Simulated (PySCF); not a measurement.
# CuH₆S₆ (-3): ligand-field states

Wanted: ligand-field states for CuH₆S₆ (-3).

Programs: PySCF 2.14.0, with routines of our own; each step states its level. All values are computed. Atoms count from 0.

## (1) The system as given

13 atoms, charge -3, states of the metal's open shell are computed; geometry from: model geometry, bond lengths from ionic radii.

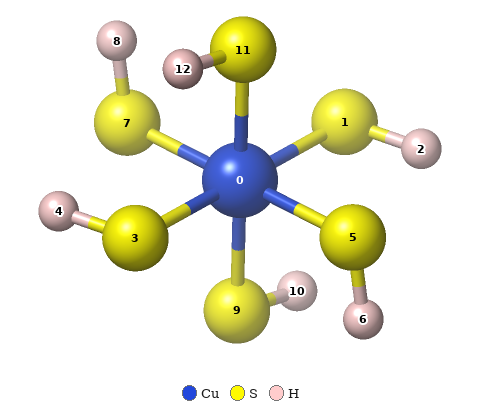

The starting geometry (copper blue, sulfur yellow, hydrogen pink); sticks join atoms by distance alone.

## (2) Ligand-field states: state-averaged CASSCF in water

What the job is given:

```
{"job": {"kind": "lf", "basis": {"metal": "x2c-TZVPall", "ligand": "x2c-SVPall"}, "nevpt": true, "solvent": "water"}, "charge": -3, "metal": "Cu", "open_shell": "d8"}
Cu     0.000000     0.000000     0.000000
S      0.000000     0.000000     2.280000
H      1.320000     0.000000     2.530000
S      0.000000     0.000000    -2.280000
H     -1.320000     0.000000    -2.530000
S      2.280000     0.000000     0.000000
H      2.530000     1.320000     0.000000
S     -2.280000     0.000000     0.000000
H     -2.530000    -1.320000     0.000000
S      0.000000     2.280000     0.000000
H      0.000000     2.530000     1.320000
S     -0.000000    -2.280000     0.000000
H     -0.000000    -2.530000    -1.320000
```

Level: state-averaged CASSCF of the metal d shell, SC-NEVPT2 on the averaged canonical orbitals, state-interaction spin-orbit coupling.

On the command line:

```sh
$ OMP_NUM_THREADS=1 python lf_run.py task.json out
```

One launch serves the whole session: the jobs run in the order shown.

The log of the run:

```text
basis functions 186, electrons 134, active (8e, 5o)
stage 1: DIIS on the effective Fock matrix, level shift 0.30
cycle   1  E = -4035.8778579528  dE = -4.036e+03  max|g| = 4.432e+00
cycle   2  E = -4039.5821981873  dE = -3.704e+00  max|g| = 3.136e+00
cycle   3  E = -4021.7129001058  dE =  1.787e+01  max|g| = 6.125e+00
cycle   4  E = -4046.6893384329  dE = -2.498e+01  max|g| = 1.028e+00
cycle   5  E = -4047.1174894417  dE = -4.282e-01  max|g| = 3.784e-01
cycle   6  E = -4047.2922617248  dE = -1.748e-01  max|g| = 2.299e-01
cycle   7  E = -4047.4199516910  dE = -1.277e-01  max|g| = 1.143e-01
cycle   8  E = -4047.4688763138  dE = -4.892e-02  max|g| = 5.672e-02
cycle   9  E = -4047.5055385871  dE = -3.666e-02  max|g| = 7.333e-02
cycle  10  E = -4047.5339423627  dE = -2.840e-02  max|g| = 7.613e-02
cycle  11  E = -4047.5390687050  dE = -5.126e-03  max|g| = 7.955e-02
cycle  12  E = -4047.5070402866  dE =  3.203e-02  max|g| = 1.967e-01
cycle  13  E = -4047.5590151605  dE = -5.197e-02  max|g| = 5.491e-02
cycle  14  E = -4047.5493931026  dE =  9.622e-03  max|g| = 5.647e-02
cycle  15  E = -4047.5431885784  dE =  6.205e-03  max|g| = 7.876e-02
stage 2: quasi-Newton rotations from the point of smallest gradient
cycle  17  E = -4047.5607949687  dE = -1.780e-03  max|g| = 1.847e-01
cycle  18  E = -4047.5831981906  dE = -2.240e-02  max|g| = 2.451e-02
cycle  19  E = -4047.5921420093  dE = -8.944e-03  max|g| = 1.787e-02
cycle  20  E = -4047.6040892448  dE = -1.195e-02  max|g| = 3.366e-02
cycle  22  E = -4047.6091989150  dE = -5.110e-03  max|g| = 2.917e-02
cycle  23  E = -4047.6172003817  dE = -8.001e-03  max|g| = 3.890e-02
cycle  24  E = -4047.6203335567  dE = -3.133e-03  max|g| = 1.908e-02
cycle  25  E = -4047.6224360916  dE = -2.103e-03  max|g| = 2.662e-02
cycle  26  E = -4047.6227384992  dE = -3.024e-04  max|g| = 5.293e-03
cycle  27  E = -4047.6228087035  dE = -7.020e-05  max|g| = 4.534e-03
cycle  28  E = -4047.6228257404  dE = -1.704e-05  max|g| = 2.978e-03
cycle  29  E = -4047.6228295826  dE = -3.842e-06  max|g| = 9.032e-04
cycle  30  E = -4047.6228301626  dE = -5.800e-07  max|g| = 7.568e-04
cycle  31  E = -4047.6228303385  dE = -1.759e-07  max|g| = 2.861e-04
cycle  32  E = -4047.6228303643  dE = -2.579e-08  max|g| = 1.016e-04
cycle  33  E = -4047.6228303698  dE = -5.529e-09  max|g| = 7.511e-05
cycle  34  E = -4047.6228303715  dE = -1.672e-09  max|g| = 3.469e-05
cycle  35  E = -4047.6228303719  dE = -3.856e-10  max|g| = 1.611e-05
cycle  36  E = -4047.6228303719  dE = -6.730e-11  max|g| = 3.603e-06
converged average energy = -4047.6228303719

 mult deg   label        CASSCF/cm-1   NEVPT2/cm-1
   3   1   3Ag                 0.0           0.0
   1   2   1Eg             11798.8       10104.7
   1   1   1Ag             21047.7       19902.4
   3   1   3Ag              9929.8       38747.9
   3   2   3Eg              9859.8       38760.6
   3   1   3Ag             18166.2       48354.4
   3   2   3Eg             18437.2       48745.7
   1   2   1Eg             23394.3       49863.0
   1   1   1Ag             23545.2       49925.9
   1   1   1Ag             28170.1       53536.8
   1   2   1Eg             28123.3       53552.0
   3   2   3Eg             35126.0       74137.9
   3   1   3Ag             35639.4       74609.7
   1   1   1Ag             49652.8       89695.2
   1   2   1Eg             49865.9       89862.7
   1   2   1Eg             49622.4       89924.6
   1   1   1Ag             77772.8      101568.7

spin-orbit levels / cm-1
      0.00  x1  3Ag 1.00
      0.15  x2  3Ag 1.00
  10093.55  x2  1Eg 1.00
  19903.44  x1  1Ag 1.00
  38504.08  x2  3Eg 0.62 3Ag 0.37
  38533.11  x2  3Eg 0.86 3Ag 0.14
  38534.64  x1  3Ag 0.68 3Eg 0.32
  38946.81  x2  3Eg 0.51 3Ag 0.48
  38959.99  x1  3Eg 0.99
  39192.56  x1  3Eg 0.68 3Ag 0.32
  48236.58  x1  3Ag 0.71 3Eg 0.29
  48328.83  x2  3Ag 0.84 3Eg 0.15
  48606.67  x1  3Eg 0.99
  48778.49  x1  3Eg 0.71 3Ag 0.28
  48872.14  x2  3Eg 0.85 3Ag 0.13
  48979.29  x2  3Eg 0.97
  49890.76  x2  1Eg 0.98
  49949.77  x1  1Ag 0.99
  53621.84  x1  1Ag 0.99
  53636.37  x2  1Eg 0.99
  74088.41  x1  3Eg 0.97
  74141.88  x1  3Eg 1.00
  74190.35  x2  3Eg 0.99
  74252.81  x2  3Eg 1.00
  74661.21  x1  3Ag 0.97
  74668.11  x2  3Ag 0.99
  89765.17  x1  1Ag 1.00
  89929.55  x2  1Eg 1.00
  89988.53  x2  1Eg 1.00
 101695.84  x1  1Ag 1.00
```

It took 25 s on 1 thread of Arm Neoverse V2, shared host; peak memory 0.52 GiB.

Warnings kept with the result: strongly covalent, metal-shell active space is small for this complex.

Key values:

```
             quantity     value
spin-orbit constant ζ  713 cm⁻¹
```

Powder susceptibility:

```
T (K)  χT (cm³ K/mol)  μ(eff)
    2           1.051    2.90
    5           1.052    2.90
   10           1.052    2.90
   20           1.052    2.90
   30           1.052    2.90
   50           1.053    2.90
   75           1.054    2.90
  100           1.054    2.90
  150           1.055    2.90
  200           1.057    2.91
  250           1.058    2.91
  300           1.059    2.91
```

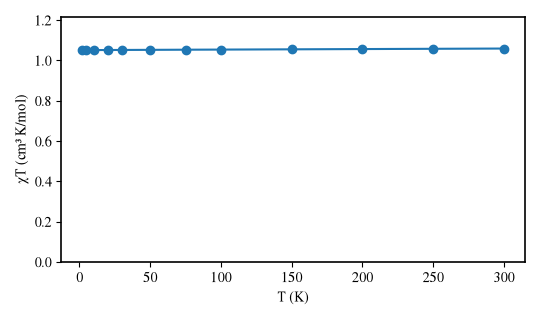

χT against temperature.

## (3) Ligand-field states: state-averaged CASSCF (bond length × 0.92) in water

What the job is given:

```
{"job": {"kind": "lf", "basis": {"metal": "x2c-TZVPall", "ligand": "x2c-SVPall"}, "nevpt": true, "solvent": "water", "reuse": true}, "charge": -3, "metal": "Cu", "open_shell": "d8"}
Cu     0.000000     0.000000     0.000000
S      0.000000     0.000000     2.097600
H      1.320000     0.000000     2.347600
S      0.000000     0.000000    -2.097600
H     -1.320000     0.000000    -2.347600
S      2.097600     0.000000     0.000000
H      2.347600     1.320000     0.000000
S     -2.097600     0.000000     0.000000
H     -2.347600    -1.320000     0.000000
S      0.000000     2.097600     0.000000
H      0.000000     2.347600     1.320000
S     -0.000000    -2.097600     0.000000
H     -0.000000    -2.347600    -1.320000
```

With the program's defaults for keys left out, this is: state-averaged CASSCF of the metal d shell, SC-NEVPT2 on the averaged canonical orbitals, state-interaction spin-orbit coupling.

The log of the run:

```text
basis functions 186, electrons 134, active (8e, 5o)
start from the orbitals of the previous structure
stage 1: DIIS on the effective Fock matrix, level shift 0.30
cycle   1  E = -4038.1771726898  dE = -4.038e+03  max|g| = 5.282e+00
cycle   2  E = -4046.4059924630  dE = -8.229e+00  max|g| = 5.539e-01
cycle   3  E = -4046.9805240352  dE = -5.745e-01  max|g| = 1.958e-01
cycle   4  E = -4047.1484233934  dE = -1.679e-01  max|g| = 5.190e-01
cycle   5  E = -4047.2490152661  dE = -1.006e-01  max|g| = 3.869e-01
cycle   6  E = -4047.3221680848  dE = -7.315e-02  max|g| = 9.633e-02
cycle   7  E = -4047.3338016351  dE = -1.163e-02  max|g| = 4.786e-02
cycle   8  E = -4047.3089406648  dE =  2.486e-02  max|g| = 1.336e-01
cycle   9  E = -4047.2832662423  dE =  2.567e-02  max|g| = 2.361e-01
cycle  10  E = -4047.2374099186  dE =  4.586e-02  max|g| = 3.654e-01
cycle  11  E = -4047.1998739548  dE =  3.754e-02  max|g| = 4.569e-01
cycle  12  E = -4047.2310140504  dE = -3.114e-02  max|g| = 4.444e-01
cycle  13  E = -4047.2686322668  dE = -3.762e-02  max|g| = 3.771e-01
cycle  14  E = -4047.2938409430  dE = -2.521e-02  max|g| = 3.285e-01
cycle  15  E = -4047.3274063547  dE = -3.357e-02  max|g| = 2.479e-01
stage 2: quasi-Newton rotations from the point of smallest gradient
cycle  17  E = -4047.3686554461  dE = -3.485e-02  max|g| = 7.026e-02
cycle  18  E = -4047.3784548946  dE = -9.799e-03  max|g| = 4.588e-02
cycle  19  E = -4047.3922007912  dE = -1.375e-02  max|g| = 2.177e-02
cycle  20  E = -4047.3968602763  dE = -4.659e-03  max|g| = 4.194e-02
cycle  21  E = -4047.3987928480  dE = -1.933e-03  max|g| = 2.729e-02
cycle  22  E = -4047.3995094961  dE = -7.166e-04  max|g| = 7.389e-03
cycle  23  E = -4047.3996422812  dE = -1.328e-04  max|g| = 3.712e-03
cycle  24  E = -4047.3997227911  dE = -8.051e-05  max|g| = 6.194e-03
cycle  26  E = -4047.3997531134  dE = -3.032e-05  max|g| = 3.173e-03
cycle  27  E = -4047.3997589490  dE = -5.836e-06  max|g| = 3.832e-03
cycle  28  E = -4047.3997726681  dE = -1.372e-05  max|g| = 1.614e-03
cycle  29  E = -4047.3997767871  dE = -4.119e-06  max|g| = 5.570e-04
cycle  30  E = -4047.3997778476  dE = -1.060e-06  max|g| = 2.986e-04
cycle  31  E = -4047.3997779441  dE = -9.646e-08  max|g| = 8.418e-05
cycle  32  E = -4047.3997779620  dE = -1.792e-08  max|g| = 2.341e-05
cycle  33  E = -4047.3997779659  dE = -3.866e-09  max|g| = 2.424e-05
cycle  34  E = -4047.3997779667  dE = -8.004e-10  max|g| = 4.856e-06
converged average energy = -4047.3997779667

 mult deg   label        CASSCF/cm-1   NEVPT2/cm-1
   3   1   3Ag                 0.0           0.0
   1   2   1Eg             10522.1        8233.3
   1   1   1Ag             19572.0       15840.7
   3   1   3Ag             19557.4       43169.5
   3   2   3Eg             19458.5       43318.5
   3   1   3Ag             27909.5       50368.0
   3   2   3Eg             28087.7       50710.1
   1   1   1Ag             30935.2       52303.3
   1   2   1Eg             30797.5       52388.1
   1   1   1Ag             35185.7       55482.0
   1   2   1Eg             35145.8       55636.0
   3   2   3Eg             51066.6       83892.0
   3   1   3Ag             51429.0       83945.8
   1   2   1Eg             64479.3       94956.5
   1   1   1Ag             64437.6       95131.4
   1   2   1Eg             64979.4       96008.2
   1   1   1Ag             88026.0      103543.7

spin-orbit levels / cm-1
      0.00  x1  3Ag 1.00
      0.04  x2  3Ag 1.00
   8227.32  x2  1Eg 1.00
  15840.45  x1  1Ag 1.00
  43002.54  x2  3Ag 0.66 3Eg 0.33
  43007.60  x1  3Ag 0.76 3Eg 0.23
  43102.85  x2  3Eg 0.98
  43427.63  x2  3Eg 0.67 3Ag 0.32
  43490.93  x1  3Eg 0.99
  43668.54  x1  3Eg 0.76 3Ag 0.24
  50380.24  x1  3Ag 0.98
  50412.78  x2  3Ag 0.98
  50703.06  x2  3Eg 0.97
  50742.61  x1  3Eg 0.99
  50750.31  x1  3Eg 0.99
  50772.05  x2  3Eg 0.98
  52363.73  x1  1Ag 0.98
  52452.71  x2  1Eg 0.97
  55542.71  x1  1Ag 0.99
  55696.20  x2  1Eg 0.99
  83488.49  x1  3Eg 0.71 3Ag 0.29
  83727.53  x1  3Eg 1.00
  83768.91  x2  3Eg 0.57 3Ag 0.43
  84131.81  x2  3Eg 0.99
  84143.74  x2  3Ag 0.57 3Eg 0.43
  84144.53  x1  3Ag 0.71 3Eg 0.29
  95019.38  x2  1Eg 1.00
  95195.13  x1  1Ag 1.00
  96060.96  x2  1Eg 1.00
 103658.31  x1  1Ag 1.00
```

Run time: 22 s. Hardware: 1 thread of Arm Neoverse V2, shared host; peak memory 0.53 GiB.

Warnings kept with the result: an active orbital is not mainly the metal shell.

An active orbital is only 61 % metal, under the run's own bar for a metal shell, so levels, ζ, ground spin and magnetism of this run may not be those of the metal's shell and are not read here.

## (4) Ligand-field states: state-averaged CASSCF (bond length × 0.95) in water

What the job is given:

```
{"job": {"kind": "lf", "basis": {"metal": "x2c-TZVPall", "ligand": "x2c-SVPall"}, "nevpt": true, "solvent": "water", "reuse": true}, "charge": -3, "metal": "Cu", "open_shell": "d8"}
Cu     0.000000     0.000000     0.000000
S      0.000000     0.000000     2.166000
H      1.320000     0.000000     2.416000
S      0.000000     0.000000    -2.166000
H     -1.320000     0.000000    -2.416000
S      2.166000     0.000000     0.000000
H      2.416000     1.320000     0.000000
S     -2.166000     0.000000     0.000000
H     -2.416000    -1.320000     0.000000
S      0.000000     2.166000     0.000000
H      0.000000     2.416000     1.320000
S     -0.000000    -2.166000     0.000000
H     -0.000000    -2.416000    -1.320000
```

Level: state-averaged CASSCF of the metal d shell, SC-NEVPT2 on the averaged canonical orbitals, state-interaction spin-orbit coupling.

The log of the run:

```text
basis functions 186, electrons 134, active (8e, 5o)
start from the orbitals of the previous structure
stage 1: DIIS on the effective Fock matrix, level shift 0.30
cycle   1  E = -4045.3888585658  dE = -4.045e+03  max|g| = 1.998e+00
cycle   2  E = -4047.3752245851  dE = -1.986e+00  max|g| = 2.965e-01
cycle   3  E = -4047.4552406351  dE = -8.002e-02  max|g| = 2.078e-01
cycle   4  E = -4047.3428347145  dE =  1.124e-01  max|g| = 3.254e-01
cycle   5  E = -4047.2333088643  dE =  1.095e-01  max|g| = 3.852e-01
cycle   6  E = -4047.1343653378  dE =  9.894e-02  max|g| = 6.058e-01
cycle   7  E = -4047.1517429704  dE = -1.738e-02  max|g| = 6.178e-01
cycle   8  E = -4047.1938652084  dE = -4.212e-02  max|g| = 5.899e-01
cycle   9  E = -4047.2374787860  dE = -4.361e-02  max|g| = 5.723e-01
cycle  10  E = -4047.2672373795  dE = -2.976e-02  max|g| = 5.066e-01
cycle  11  E = -4047.3223803170  dE = -5.514e-02  max|g| = 4.751e-01
cycle  12  E = -4047.3665903517  dE = -4.421e-02  max|g| = 3.754e-01
cycle  13  E = -4047.4322226723  dE = -6.563e-02  max|g| = 1.855e-01
cycle  14  E = -4047.4603338079  dE = -2.811e-02  max|g| = 6.557e-02
cycle  15  E = -4047.4671389592  dE = -6.805e-03  max|g| = 1.198e-02
stage 2: quasi-Newton rotations from the point of smallest gradient
cycle  17  E = -4047.4686477839  dE = -1.509e-03  max|g| = 5.916e-02
cycle  18  E = -4047.4733658438  dE = -4.718e-03  max|g| = 2.122e-02
cycle  19  E = -4047.4820804286  dE = -8.715e-03  max|g| = 1.570e-02
cycle  20  E = -4047.4924830207  dE = -1.040e-02  max|g| = 2.738e-02
cycle  22  E = -4047.4974401869  dE = -4.957e-03  max|g| = 9.608e-02
cycle  23  E = -4047.5034086778  dE = -5.968e-03  max|g| = 2.294e-02
cycle  24  E = -4047.5055402093  dE = -2.132e-03  max|g| = 8.081e-03
cycle  25  E = -4047.5063116394  dE = -7.714e-04  max|g| = 3.717e-03
cycle  26  E = -4047.5066080678  dE = -2.964e-04  max|g| = 3.204e-03
cycle  27  E = -4047.5066481059  dE = -4.004e-05  max|g| = 1.047e-03
cycle  28  E = -4047.5066553496  dE = -7.244e-06  max|g| = 5.027e-04
cycle  29  E = -4047.5066560978  dE = -7.482e-07  max|g| = 1.237e-04
cycle  30  E = -4047.5066562721  dE = -1.743e-07  max|g| = 5.064e-05
cycle  31  E = -4047.5066562872  dE = -1.513e-08  max|g| = 1.613e-05
cycle  32  E = -4047.5066562905  dE = -3.263e-09  max|g| = 9.445e-06
converged average energy = -4047.5066562905

 mult deg   label        CASSCF/cm-1   NEVPT2/cm-1
   3   1   3Ag                 0.0           0.0
   1   2   1Eg             11126.7        9080.5
   1   1   1Ag             20348.6       17651.7
   3   1   3Ag             15052.6       42166.2
   3   2   3Eg             14967.7       42237.2
   3   1   3Ag             23553.1       50363.4
   3   2   3Eg             23774.1       50702.1
   1   2   1Eg             27413.7       52292.8
   1   1   1Ag             27559.5       52299.0
   1   1   1Ag             31938.3       55691.6
   1   2   1Eg             31893.3       55768.4
   3   2   3Eg             43815.7       81438.3
   3   1   3Ag             44262.8       81688.5
   1   1   1Ag             58056.7       94700.3
   1   2   1Eg             58141.6       94778.2
   1   2   1Eg             58314.4       95146.4
   1   1   1Ag             83874.1      104842.9

spin-orbit levels / cm-1
      0.00  x1  3Ag 1.00
      0.07  x2  3Ag 1.00
   9072.73  x2  1Eg 1.00
  17651.98  x1  1Ag 1.00
  41958.69  x2  3Ag 0.55 3Eg 0.44
  41975.53  x1  3Ag 0.71 3Eg 0.28
  42012.36  x2  3Eg 0.96 3Ag 0.04
  42385.43  x2  3Eg 0.58 3Ag 0.41
  42422.41  x1  3Eg 0.99
  42630.07  x1  3Eg 0.72 3Ag 0.28
  50366.96  x1  3Ag 0.93 3Eg 0.06
  50397.48  x2  3Ag 0.94 3Eg 0.05
  50680.76  x1  3Eg 0.99
  50700.57  x1  3Eg 0.93 3Ag 0.06
  50741.21  x2  3Eg 0.96
  50814.73  x2  3Eg 0.96
  52344.64  x2  1Eg 0.98
  52345.68  x1  1Ag 0.98
  55760.87  x1  1Ag 0.99
  55837.33  x2  1Eg 0.99
  81184.99  x1  3Eg 0.84 3Ag 0.16
  81329.65  x1  3Eg 1.00
  81422.93  x2  3Eg 0.84 3Ag 0.16
  81639.69  x2  3Eg 1.00
  81793.57  x2  3Ag 0.84 3Eg 0.16
  81807.69  x1  3Ag 0.84 3Eg 0.16
  94766.48  x1  1Ag 1.00
  94841.65  x2  1Eg 1.00
  95203.60  x2  1Eg 1.00
 104961.83  x1  1Ag 1.00
```

Wall time 21 s (1 thread of Arm Neoverse V2, shared host); peak memory 0.55 GiB.

Warnings kept with the result: strongly covalent, metal-shell active space is small for this complex.

Key values:

```
             quantity     value
spin-orbit constant ζ  680 cm⁻¹
```

Powder susceptibility:

```
T (K)  χT (cm³ K/mol)  μ(eff)
    2           1.042    2.89
   20           1.042    2.89
  100           1.044    2.89
  300           1.048    2.90
```

## (5) Ligand-field states: state-averaged CASSCF (bond length × 0.98) in water

What the job is given:

```
{"job": {"kind": "lf", "basis": {"metal": "x2c-TZVPall", "ligand": "x2c-SVPall"}, "nevpt": true, "solvent": "water", "reuse": true}, "charge": -3, "metal": "Cu", "open_shell": "d8"}
Cu     0.000000     0.000000     0.000000
S      0.000000     0.000000     2.234400
H      1.320000     0.000000     2.484400
S      0.000000     0.000000    -2.234400
H     -1.320000     0.000000    -2.484400
S      2.234400     0.000000     0.000000
H      2.484400     1.320000     0.000000
S     -2.234400     0.000000     0.000000
H     -2.484400    -1.320000     0.000000
S      0.000000     2.234400     0.000000
H      0.000000     2.484400     1.320000
S     -0.000000    -2.234400     0.000000
H     -0.000000    -2.484400    -1.320000
```

Level: state-averaged CASSCF of the metal d shell, SC-NEVPT2 on the averaged canonical orbitals, state-interaction spin-orbit coupling.

The log of the run:

```text
basis functions 186, electrons 134, active (8e, 5o)
start from the orbitals of the previous structure
stage 1: DIIS on the effective Fock matrix, level shift 0.30
cycle   1  E = -4045.9384515395  dE = -4.046e+03  max|g| = 2.023e+00
cycle   2  E = -4047.4721368172  dE = -1.534e+00  max|g| = 2.876e-01
cycle   3  E = -4047.4859906085  dE = -1.385e-02  max|g| = 1.673e-01
cycle   4  E = -4047.5301331489  dE = -4.414e-02  max|g| = 1.781e-01
cycle   5  E = -4047.5654443472  dE = -3.531e-02  max|g| = 7.026e-02
cycle   6  E = -4047.5700009178  dE = -4.557e-03  max|g| = 1.010e-01
cycle   7  E = -4047.5662400041  dE =  3.761e-03  max|g| = 1.295e-01
cycle   8  E = -4047.5221563063  dE =  4.408e-02  max|g| = 7.377e-02
cycle   9  E = -4047.5102383591  dE =  1.192e-02  max|g| = 7.431e-02
cycle  10  E = -4047.5055771893  dE =  4.661e-03  max|g| = 7.810e-02
cycle  11  E = -4047.5019319099  dE =  3.645e-03  max|g| = 6.993e-02
cycle  12  E = -4047.4921064578  dE =  9.825e-03  max|g| = 9.950e-02
cycle  13  E = -4047.4843093380  dE =  7.797e-03  max|g| = 1.139e-01
cycle  14  E = -4047.4841220505  dE =  1.873e-04  max|g| = 1.073e-01
cycle  15  E = -4047.4828887300  dE =  1.233e-03  max|g| = 1.154e-01
stage 2: quasi-Newton rotations from the point of smallest gradient
cycle  17  E = -4047.5252796570  dE = -2.335e-02  max|g| = 1.047e-01
cycle  18  E = -4047.5324527842  dE = -7.173e-03  max|g| = 1.887e-01
cycle  19  E = -4047.5639486959  dE = -3.150e-02  max|g| = 3.447e-02
cycle  20  E = -4047.5807753222  dE = -1.683e-02  max|g| = 2.084e-02
cycle  22  E = -4047.5828444846  dE = -2.069e-03  max|g| = 3.445e-02
cycle  23  E = -4047.5837855478  dE = -9.411e-04  max|g| = 3.154e-02
cycle  24  E = -4047.5842266567  dE = -4.411e-04  max|g| = 3.534e-03
cycle  25  E = -4047.5842784605  dE = -5.180e-05  max|g| = 7.662e-04
cycle  26  E = -4047.5842868714  dE = -8.411e-06  max|g| = 3.573e-04
cycle  27  E = -4047.5842877349  dE = -8.635e-07  max|g| = 1.343e-04
cycle  28  E = -4047.5842881107  dE = -3.758e-07  max|g| = 1.332e-04
cycle  29  E = -4047.5842881408  dE = -3.017e-08  max|g| = 4.043e-05
cycle  30  E = -4047.5842881462  dE = -5.330e-09  max|g| = 8.371e-06
converged average energy = -4047.5842881462

 mult deg   label        CASSCF/cm-1   NEVPT2/cm-1
   3   1   3Ag                 0.0           0.0
   1   2   1Eg             11575.6        9743.7
   1   1   1Ag             20845.9       19094.1
   3   1   3Ag             11731.6       40126.8
   3   2   3Eg             11656.9       40155.8
   3   1   3Ag             20130.8       49201.3
   3   2   3Eg             20386.0       49563.4
   1   2   1Eg             24837.7       50907.0
   1   1   1Ag             24986.3       50963.4
   1   1   1Ag             29517.2       54499.0
   1   2   1Eg             29470.8       54531.8
   3   2   3Eg             38180.7       77099.6
   3   1   3Ag             38675.5       77492.4
   1   1   1Ag             52699.0       91845.8
   1   2   1Eg             52908.4       92019.9
   1   2   1Eg             52720.4       92108.1
   1   1   1Ag             80037.0      103220.6

spin-orbit levels / cm-1
      0.00  x1  3Ag 1.00
      0.11  x2  3Ag 1.00
   9733.93  x2  1Eg 1.00
  19094.80  x1  1Ag 1.00
  39893.81  x2  3Eg 0.55 3Ag 0.44
  39919.93  x1  3Ag 0.69 3Eg 0.31
  39928.32  x2  3Eg 0.90 3Ag 0.09
  40330.13  x2  3Eg 0.53 3Ag 0.46
  40350.23  x1  3Eg 0.99
  40575.54  x1  3Eg 0.69 3Ag 0.31
  49140.43  x1  3Ag 0.78 3Eg 0.22
  49202.46  x2  3Ag 0.87 3Eg 0.12
  49472.33  x1  3Eg 0.99
  49574.97  x1  3Eg 0.78 3Ag 0.21
  49654.63  x2  3Eg 0.89 3Ag 0.09
  49747.12  x2  3Eg 0.96
  50944.57  x2  1Eg 0.98
  50996.03  x1  1Ag 0.99
  54577.45  x1  1Ag 0.99
  54609.83  x2  1Eg 0.99
  76977.58  x1  3Eg 0.93 3Ag 0.07
  77057.75  x1  3Eg 1.00
  77136.40  x2  3Eg 0.96 3Ag 0.04
  77250.07  x2  3Eg 1.00
  77558.92  x2  3Ag 0.96 3Eg 0.04
  77561.67  x1  3Ag 0.93 3Eg 0.07
  91914.37  x1  1Ag 1.00
  92084.19  x2  1Eg 1.00
  92170.50  x2  1Eg 1.00
 103344.29  x1  1Ag 1.00
```

Wall time 20 s (1 thread of Arm Neoverse V2, shared host); peak memory 0.55 GiB.

Warnings kept with the result: strongly covalent, metal-shell active space is small for this complex.

Key values:

```
             quantity     value
spin-orbit constant ζ  703 cm⁻¹
```

Powder susceptibility:

```
T (K)  χT (cm³ K/mol)  μ(eff)
    2           1.048    2.89
   20           1.048    2.90
  100           1.050    2.90
  300           1.055    2.90
```

[end of part 1 of 2]
